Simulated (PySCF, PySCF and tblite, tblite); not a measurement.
# ethyl trimethylhydrazine (C5H14N2): a path driven as pyramidal inversion, and NMR exchange

How fast is pyramidal inversion in ethyl trimethylhydrazine (C5H14N2) (`CCN(C)N(C)C`), and when do the exchanging lines merge?

Programs: PySCF 2.14.0 with density-fitted response routines of our own, and tblite 0.8.0. All values are computed, except where a source is named. Atoms count from 0 throughout.

## 1. The starting structure

21 atoms, charge 0, multiplicity 1; geometry from: force field or distance geometry start.

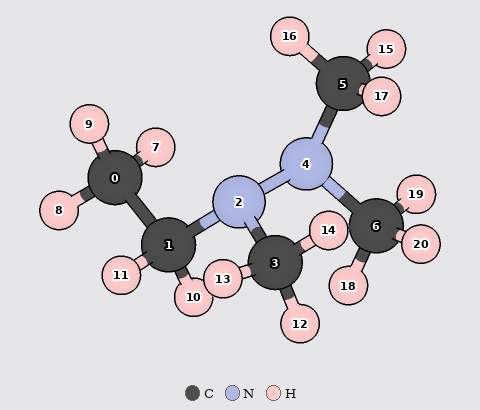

The starting geometry (carbon dark grey, nitrogen light blue, hydrogen pink), atoms numbered.

## 2. GFN2-xTB relaxation, start minimum

The job: settings as JSON, then the geometry in Å.

```
{"job": {"xc": "GFN2-xTB", "basis": "xTB", "kind": "relax"}, "charge": 0, "multiplicity": 1}
C      2.156000    -0.994800     0.753500
C      1.562800    -0.134700    -0.380300
N      0.355500     0.568000     0.044400
C     -0.013200     1.626200    -0.926900
N     -0.727800    -0.382500     0.340200
C     -1.561000     0.132400     1.420000
C     -1.532200    -0.785700    -0.820900
H      1.486700    -1.811800     1.030200
H      3.106100    -1.430700     0.439800
H      2.330100    -0.390300     1.653900
H      1.392700    -0.762000    -1.259900
H      2.332200     0.592400    -0.641300
H     -0.157700     1.234500    -1.924400
H      0.783700     2.374800    -0.959600
H     -0.926600     2.154100    -0.612000
H     -2.281600    -0.625000     1.753900
H     -0.940900     0.371700     2.302900
H     -2.112500     1.028600     1.138800
H     -0.906600    -1.171500    -1.622300
H     -2.196900    -1.606400    -0.523500
H     -2.157700     0.029500    -1.206800
```

Command:

```sh
$ OMP_NUM_THREADS=1 python ens_run.py task.json out
```

One launch serves the whole session.

Output:

```text
step      E/eV     max force
  0    -643.74860    1.008
  1    -643.80063    0.390
  2    -643.82257    0.332
  3    -643.84231    0.394
  4    -643.86497    0.411
  5    -643.87713    0.216
  6    -643.88198    0.137
  7    -643.88390    0.087
  8    -643.88495    0.068
  9    -643.88601    0.077
 10    -643.88751    0.095
 11    -643.88955    0.126
 12    -643.89203    0.129
 13    -643.89482    0.132
 14    -643.89784    0.153
 15    -643.90081    0.149
 16    -643.90300    0.108
 17    -643.90427    0.077
 18    -643.90512    0.067
 19    -643.90592    0.062
 20    -643.90666    0.052
 21    -643.90719    0.036
 22    -643.90754    0.036
 23    -643.90784    0.036
 24    -643.90814    0.037
 25    -643.90842    0.035
 26    -643.90867    0.042
 27    -643.90892    0.040
 28    -643.90914    0.042
 29    -643.90932    0.035
 30    -643.90946    0.031
 31    -643.90962    0.033
 32    -643.90983    0.035
 33    -643.91006    0.033
 34    -643.91029    0.034
 35    -643.91053    0.047
 36    -643.91083    0.053
 37    -643.91115    0.047
 38    -643.91143    0.034
 39    -643.91163    0.031
 40    -643.91182    0.040
 41    -643.91206    0.046
 42    -643.91232    0.038
 43    -643.91252    0.028
 44    -643.91265    0.028
 45    -643.91276    0.023
 46    -643.91286    0.023
 47    -643.91294    0.022
 48    -643.91299    0.017
 49    -643.91302    0.012
 50    -643.91305    0.013
 51    -643.91308    0.012
 52    -643.91310    0.008
 53    -643.91311    0.010
 54    -643.91314    0.013
 55    -643.91318    0.015
 56    -643.91322    0.015
 57    -643.91326    0.017
 58    -643.91330    0.019
 59    -643.91335    0.016
 60    -643.91339    0.014
 61    -643.91342    0.009
 62    -643.91344    0.011
 63    -643.91346    0.011
 64    -643.91348    0.010
 65    -643.91350    0.010
 66    -643.91352    0.015
 67    -643.91355    0.017
 68    -643.91359    0.019
 69    -643.91363    0.016
 70    -643.91367    0.014
 71    -643.91371    0.016
 72    -643.91375    0.016
 73    -643.91381    0.023
 74    -643.91389    0.025
 75    -643.91398    0.019
 76    -643.91405    0.021
 77    -643.91411    0.017
 78    -643.91418    0.020
 79    -643.91424    0.019
 80    -643.91428    0.013
 81    -643.91430    0.009
 82    -643.91432    0.008
 83    -643.91433    0.007
 84    -643.91434    0.006
 85    -643.91434    0.005
 86    -643.91435    0.005
 87    -643.91435    0.006
 88    -643.91436    0.006
 89    -643.91437    0.007
 90    -643.91438    0.009
 91    -643.91439    0.008
 92    -643.91440    0.007
 93    -643.91440    0.006
 94    -643.91441    0.005
 95    -643.91441    0.005
 96    -643.91442    0.006
 97    -643.91443    0.006
 98    -643.91444    0.006
 99    -643.91444    0.004
100    -643.91445    0.004
101    -643.91445    0.004
102    -643.91445    0.005
103    -643.91446    0.005
104    -643.91446    0.005
105    -643.91446    0.005
106    -643.91447    0.004
107    -643.91447    0.005
108    -643.91448    0.005
109    -643.91448    0.004
110    -643.91448    0.004
111    -643.91449    0.004
112    -643.91449    0.005
113    -643.91449    0.004
114    -643.91450    0.002
```

Relaxing gained 0.166 eV and moved the atoms by 0.14 Å on average (rms).

## 3. Relaxed scan, inversion

The job: settings as JSON, then the geometry in Å.

```
{"job": {"xc": "GFN2-xTB", "basis": "xTB", "coordinate": [["t", [6, 2, 5, 4], 0.3333333333333333], ["t", [2, 5, 6, 4], 0.3333333333333333], ["t", [5, 6, 2, 4], 0.3333333333333333]], "kind": "drive"}, "charge": 0, "multiplicity": 1}
C      2.031350    -1.047951     0.719534
C      1.559071    -0.116631    -0.387309
N      0.349471     0.581283     0.013017
C     -0.005776     1.650124    -0.903174
N     -0.682096    -0.326643     0.334968
C     -1.510655     0.186552     1.402905
C     -1.467924    -0.836645    -0.772979
H      1.269520    -1.793737     0.924745
H      2.950850    -1.545920     0.422783
H      2.211307    -0.479849     1.627558
H      1.420266    -0.689814    -1.321064
H      2.317749     0.647061    -0.577618
H     -0.108662     1.320287    -1.947883
H      0.772335     2.411167    -0.857264
H     -0.942789     2.100948    -0.580523
H     -2.083685    -0.639079     1.824161
H     -0.860146     0.598911     2.170121
H     -2.216102     0.966202     1.076882
H     -0.802577    -1.171856    -1.566916
H     -2.035204    -1.695808    -0.416288
H     -2.175226    -0.101657    -1.186129
```

Output:

```text
point  coordinate     E/eV
  0     22.800     -643.88271
  1     15.800     -643.81095
  2      8.300     -643.73762
  3      0.300     -643.69843
  4     -7.900     -643.72419
  5    -15.300     -643.77379
  6    -22.100     -643.81981
  7    -28.100     -643.82301
```

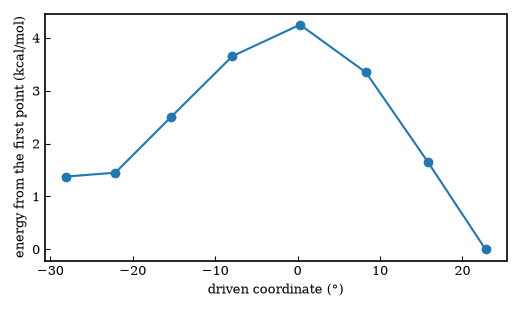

Energy along the scan.

## 4. Nudged elastic band, leg 1

The job, as its differences from that of step 3:

```diff
@@ -1,2 +1,2 @@
-{"job": {"xc": "GFN2-xTB", "basis": "xTB", "coordinate": [["t", [6, 2, 5, 4], 0.3333333333333333], ["t", [2, 5, 6, 4], 0.3333333333333333], ["t", [5, 6, 2, 4], 0.3333333333333333]], "kind": "drive"}, "charge": 0, "multiplicity": 1}
+{"job": {"xc": "GFN2-xTB", "basis": "xTB", "kind": "neb"}, "charge": 0, "multiplicity": 1}
 C      2.031350    -1.047951     0.719534
```

Output:

```text
image   E - E0 / eV
  0       0.0000
  1       0.0233
  2       0.0795
  3       0.2102
  4       0.1544
  5       0.1024
  6       0.0847
```

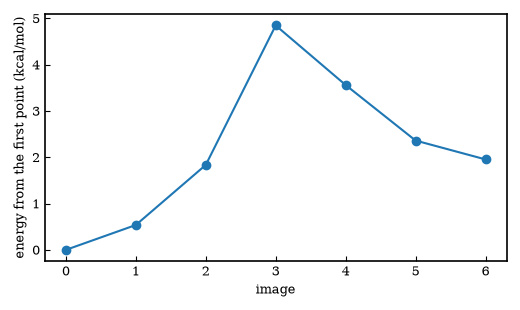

Energy along the band.

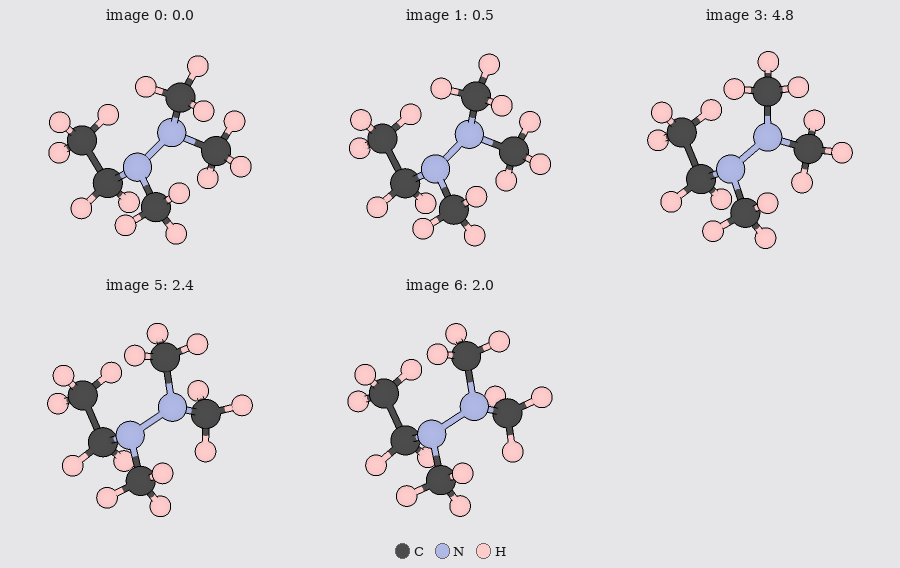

Images along the band, with energies in kcal/mol.

## 5. Saddle search, leg 1

The job: settings as JSON, then the geometry in Å.

```
{"job": {"xc": "GFN2-xTB", "basis": "xTB", "kind": "saddle"}, "charge": 0, "multiplicity": 1}
C      1.763180    -1.054988     0.784198
C      1.501637    -0.088690    -0.361993
N      0.326624     0.729815    -0.080855
C      0.129725     1.771649    -1.075948
N     -0.796994    -0.030617     0.195021
C     -1.378810     0.078178     1.497311
C     -1.477188    -0.821235    -0.790667
H      0.936064    -1.751578     0.888571
H      2.673834    -1.618243     0.597757
H      1.868108    -0.505129     1.715313
H      1.394584    -0.653177    -1.304921
H      2.348192     0.592570    -0.474368
H      0.028398     1.386119    -2.101508
H      0.987883     2.442372    -1.046895
H     -0.765116     2.336839    -0.822628
H     -1.441819    -0.909219     1.974201
H     -0.741846     0.717973     2.101820
H     -2.390392     0.507144     1.471649
H     -0.868985    -0.893289    -1.690263
H     -1.642270    -1.836055    -0.407727
H     -2.454808    -0.400438    -1.068067
```

Output:

```text
step      E/eV     max force
  0    -643.70428   0.0550
  1    -643.70113   0.1396
  2    -643.70282   0.0538
  3    -643.70178   0.0573
  4    -643.70214   0.0606
  5    -643.70224   0.0176
  6    -643.70240   0.0269
  7    -643.70244   0.0081
  8    -643.70244   0.0010
lowest wavenumbers (cm-1): -247.8 75.2 110.7 141.3 155.3 193.2
```

Point group C1; 1 imaginary mode, 248i cm⁻¹, carried by N4, C5. Steps downhill from it reached both ends.

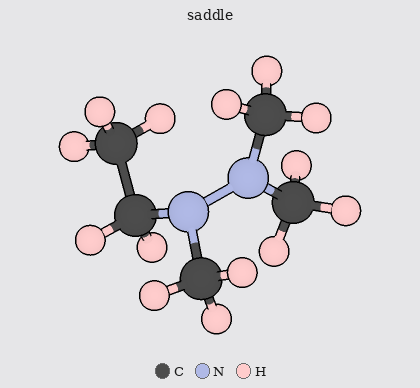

The saddle point.

## 6. Shieldings, start: PBE0/pcSseg-1 in acetone

The job: settings as JSON, then the geometry in Å.

```
{"job": {"kind": "nmr", "xc": "PBE0", "basis": "pcSseg-1", "solvent": "acetone", "pop": false}, "charge": 0, "multiplicity": 1}
C      2.031350    -1.047951     0.719534
C      1.559071    -0.116631    -0.387309
N      0.349471     0.581283     0.013017
C     -0.005776     1.650124    -0.903174
N     -0.682096    -0.326643     0.334968
C     -1.510655     0.186552     1.402905
C     -1.467924    -0.836645    -0.772979
H      1.269520    -1.793737     0.924745
H      2.950850    -1.545920     0.422783
H      2.211307    -0.479849     1.627558
H      1.420266    -0.689814    -1.321064
H      2.317749     0.647061    -0.577618
H     -0.108662     1.320287    -1.947883
H      0.772335     2.411167    -0.857264
H     -0.942789     2.100948    -0.580523
H     -2.083685    -0.639079     1.824161
H     -0.860146     0.598911     2.170121
H     -2.216102     0.966202     1.076882
H     -0.802577    -1.171856    -1.566916
H     -2.035204    -1.695808    -0.416288
H     -2.175226    -0.101657    -1.186129
```

Output:

```text
coarse grid: 16240 points
cycle   1  E = -307.9220252038  dE =  5.911e-01  |g| = 3.956e-01  |ddm| = 3.804e+00
cycle   2  E = -307.9283482805  dE = -6.323e-03  |g| = 3.719e-01  |ddm| = 6.931e-01
cycle   3  E = -307.9634929014  dE = -3.514e-02  |g| = 3.477e-02  |ddm| = 3.126e-01
cycle   4  E = -307.9637385430  dE = -2.456e-04  |g| = 7.694e-03  |ddm| = 3.203e-02
cycle   5  E = -307.9637486038  dE = -1.006e-05  |g| = 4.244e-03  |ddm| = 9.984e-03
cycle   6  E = -307.9637524541  dE = -3.850e-06  |g| = 7.719e-04  |ddm| = 3.522e-03
final grid: 153232 points
cycle   7  E = -308.0043274030  dE = -5.465e-05  |g| = 9.901e-03  |ddm| = 3.084e-02
cycle   8  E = -308.0043232061  dE =  4.197e-06  |g| = 1.074e-02  |ddm| = 1.927e-02
cycle   9  E = -308.0043527640  dE = -2.956e-05  |g| = 8.398e-04  |ddm| = 1.038e-02
cycle  10  E = -308.0043528978  dE = -1.338e-07  |g| = 2.628e-04  |ddm| = 8.920e-04
cycle  11  E = -308.0043529116  dE = -1.378e-08  |g| = 3.252e-05  |ddm| = 2.105e-04
cycle  12  E = -308.0043529118  dE = -2.029e-10  |g| = 9.390e-06  |ddm| = 3.655e-05
converged SCF energy = -308.0043529118

GIAO shielding tensors (ppm)
atom      isotropic    diamagn.    paramagn.     s11        s22        s33       span
  0 C      171.807     247.321     -75.514    155.690    171.846    187.885     32.195
  1 C      135.993     247.498    -111.505    107.792    128.740    171.447     63.655
  2 N      163.481     323.972    -160.491    123.585    136.442    230.417    106.832
  3 C      153.020     248.152     -95.132    130.510    143.165    185.385     54.875
  4 N      191.986     322.807    -130.821    131.955    185.561    258.442    126.487
  5 C      139.406     247.102    -107.696    103.662    125.917    188.638     84.976
  6 C      154.899     248.262     -93.364    128.738    149.528    186.430     57.692
  7 H       29.953      31.772      -1.818     24.864     31.206     33.790      8.926
  8 H       30.838      28.485       2.353     26.379     27.790     38.344     11.965
  9 H       30.889      30.563       0.326     26.793     28.723     37.152     10.359
 10 H       29.124      32.357      -3.233     25.098     28.770     33.504      8.406
 11 H       29.367      31.768      -2.401     24.069     28.918     35.115     11.045
 12 H       29.653      31.307      -1.654     25.497     27.765     35.699     10.203
 13 H       29.530      30.759      -1.230     25.035     27.110     36.443     11.408
 14 H       28.953      31.777      -2.825     23.998     27.809     35.051     11.053
 15 H       29.061      30.362      -1.301     24.835     26.145     36.203     11.368
 16 H       29.289      31.576      -2.286     24.902     27.547     35.419     10.517
 17 H       29.081      30.861      -1.780     25.145     27.172     34.924      9.779
 18 H       29.085      31.934      -2.849     24.114     28.085     35.056     10.942
 19 H       29.627      30.567      -0.940     25.232     26.959     36.690     11.458
 20 H       29.842      31.162      -1.320     25.353     28.263     35.911     10.558
```

Wall time 24 s (1 thread of INTEL XEON PLATINUM 8581C at 2.30GHz, shared host); peak memory 1 GiB.

This run: HOMO -6.13 eV, LUMO 1.52 eV; dipole 1.57 D.

## 7. Shieldings, saddle of leg 1: PBE0/pcSseg-1 in acetone

The job: settings as JSON, then the geometry in Å.

```
{"job": {"kind": "nmr", "xc": "PBE0", "basis": "pcSseg-1", "solvent": "acetone", "pop": false}, "charge": 0, "multiplicity": 1}
C      1.767117    -1.069698     0.785433
C      1.495650    -0.109335    -0.363412
N      0.331538     0.723821    -0.079427
C      0.151260     1.775346    -1.067767
N     -0.827233     0.013109     0.179132
C     -1.397222     0.102718     1.488556
C     -1.474864    -0.826688    -0.787883
H      0.942888    -1.767957     0.900873
H      2.676769    -1.633284     0.593592
H      1.882775    -0.514799     1.712346
H      1.380077    -0.677470    -1.303023
H      2.345663     0.566846    -0.486050
H      0.058659     1.399215    -2.097261
H      1.005826     2.449409    -1.022878
H     -0.749604     2.330997    -0.815363
H     -1.421909    -0.875259     1.989331
H     -0.790509     0.783059     2.079689
H     -2.425358     0.487798     1.449849
H     -0.942538    -0.778350    -1.735425
H     -1.498673    -1.875912    -0.460363
H     -2.510315    -0.503567    -0.959950
```

Output:

```text
coarse grid: 16240 points
cycle   1  E = -307.9157734311  dE =  6.327e-01  |g| = 3.798e-01  |ddm| = 3.828e+00
cycle   2  E = -307.9189631665  dE = -3.190e-03  |g| = 3.760e-01  |ddm| = 6.976e-01
cycle   3  E = -307.9551349947  dE = -3.617e-02  |g| = 3.421e-02  |ddm| = 3.370e-01
cycle   4  E = -307.9552951041  dE = -1.601e-04  |g| = 2.031e-02  |ddm| = 4.217e-02
cycle   5  E = -307.9553723592  dE = -7.726e-05  |g| = 4.689e-03  |ddm| = 1.836e-02
cycle   6  E = -307.9553764513  dE = -4.092e-06  |g| = 8.033e-04  |ddm| = 4.181e-03
final grid: 153232 points
cycle   7  E = -307.9947168550  dE = -4.645e-05  |g| = 9.404e-03  |ddm| = 2.970e-02
cycle   8  E = -307.9947127366  dE =  4.118e-06  |g| = 1.026e-02  |ddm| = 1.878e-02
cycle   9  E = -307.9947399279  dE = -2.719e-05  |g| = 7.830e-04  |ddm| = 1.010e-02
cycle  10  E = -307.9947400479  dE = -1.200e-07  |g| = 2.018e-04  |ddm| = 8.100e-04
cycle  11  E = -307.9947400559  dE = -8.050e-09  |g| = 3.668e-05  |ddm| = 1.786e-04
cycle  12  E = -307.9947400562  dE = -2.650e-10  |g| = 1.486e-05  |ddm| = 5.042e-05
converged SCF energy = -307.9947400562

GIAO shielding tensors (ppm)
atom      isotropic    diamagn.    paramagn.     s11        s22        s33       span
  0 C      171.246     248.221     -76.975    157.416    169.783    186.539     29.123
  1 C      134.568     248.376    -113.807    105.248    127.508    170.950     65.702
  2 N      159.657     320.962    -161.305    121.036    130.429    227.506    106.470
  3 C      141.745     247.299    -105.554    110.542    127.144    187.550     77.008
  4 N      217.628     330.091    -112.463    133.024    217.399    302.460    169.436
  5 C      138.563     245.611    -107.049    104.091    122.318    189.278     85.187
  6 C      158.036     246.316     -88.280    132.306    153.073    188.729     56.423
  7 H       30.776      32.360      -1.584     26.673     31.286     34.370      7.697
  8 H       30.735      28.753       1.982     26.368     27.573     38.262     11.894
  9 H       30.803      30.995      -0.192     26.861     28.805     36.742      9.881
 10 H       29.196      32.646      -3.450     25.597     28.852     33.140      7.543
 11 H       29.290      31.896      -2.606     23.971     28.755     35.143     11.172
 12 H       29.170      30.958      -1.788     25.589     27.216     34.707      9.118
 13 H       29.171      30.515      -1.343     24.739     26.506     36.269     11.529
 14 H       29.300      31.325      -2.024     25.223     27.306     35.372     10.149
 15 H       28.742      30.546      -1.804     23.697     26.904     35.626     11.929
 16 H       28.868      31.491      -2.623     25.772     26.733     34.099      8.327
 17 H       28.656      29.914      -1.258     23.545     26.198     36.225     12.680
 18 H       28.784      31.623      -2.839     24.432     27.874     34.044      9.612
 19 H       29.425      30.599      -1.174     23.879     27.861     36.534     12.655
 20 H       29.365      29.984      -0.619     24.046     27.023     37.025     12.979
```

Wall time 31 s (1 thread of INTEL XEON PLATINUM 8581C at 2.30GHz, shared host); peak memory 1 GiB.

Key values: HOMO -5.45 eV, LUMO 1.45 eV; dipole 1.02 D.

Orbitals, density, ELF and potential are computed afterwards from the orbital file.

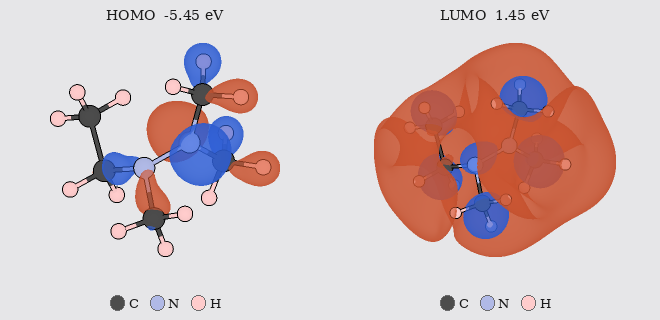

PBE0/pcSseg-1 orbitals near the gap, drawn at the value that encloses 70 % of each; the two colours are the two signs.

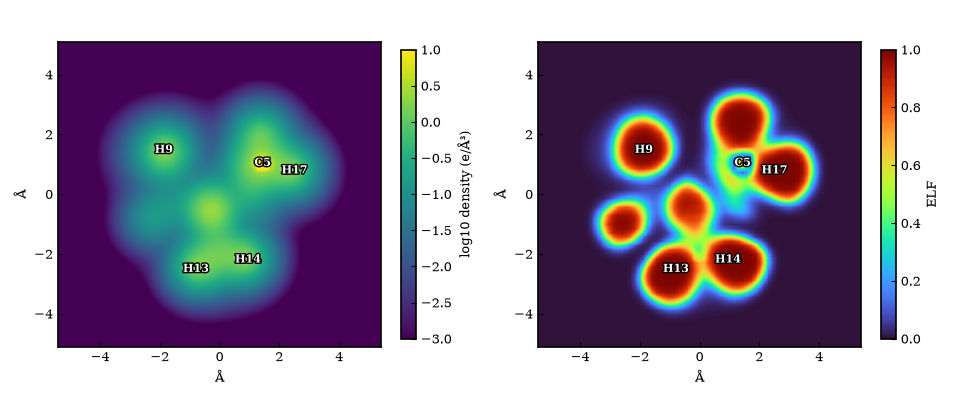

Density (left) and ELF (right) in a plane through or near 5 of the atoms.

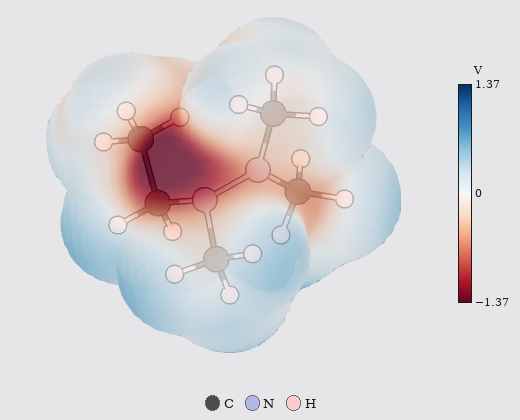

The potential that a unit positive charge feels on the 0.002 e/bohr³ surface, from -1.37 V near N2 to 0.67 V near H18.

(Part 1 of 2 ends here.)

Hardware used for the timed runs behind this: one thread of Intel Xeon Platinum 8581C. The machines were shared with other jobs.
